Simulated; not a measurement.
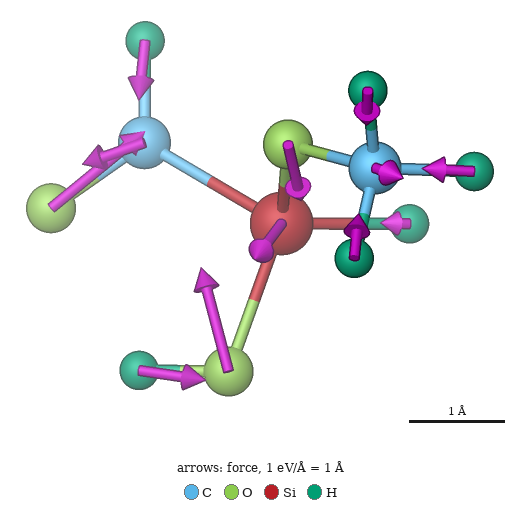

Starting geometry of C$_{2}$H$_{6}$O$_{3}$Si with the computed forces as purple arrows. The picture is a ball-and-stick view, seen from a free direction.

The start comes from PBE-D4/def2-SVP.

Level of theory: RKS PBE0-D4/def2-TZVP. (force threshold 0.005 eV/Å; at most 150 steps)

### Is this structure relaxed? If not, where do the atoms go?

It isn't relaxed: the largest force vector, on an O atom, is 1.30 eV/Å. The final displacements have little in common with the starting forces (cosine between the two patterns 0.28). The energy falls by 0.112 eV in 14 accepted moves (15 points after the start). Largest force component: 1.2 eV/Å at the start, 0.004 eV/Å at the end. The line search rejected the trial step at point 5 of the run, counted from 0. An H atom moves most after the best rigid fit: 0.16 Å. By element the largest moves are H 0.16 Å, O 0.12 Å, Si 0.05 Å, C 0.04 Å. Among the contacts that change: O–Si 1.669 → 1.631 Å, C–Si 1.941 → 1.920 Å, H–O 0.985 → 0.964 Å, C–H 1.134 → 1.114 Å. Bond angles that change, for instance: Si–O–H 107.3° → 113.6°, O–Si–C 101.0° → 104.6°, C–Si–H 117.8° → 115.4°.

Run time: the PBE0-D4/def2-TZVP relaxation behind this (12 atoms in its input) needed 66 s (wall time) on 4 threads of Arm Neoverse V2. Command: `dft run in.yaml --threads 4 --pin off --events-out ev --progress --plain --max-ram 10444MiB`. The host was shared with other jobs. The program was a development build.
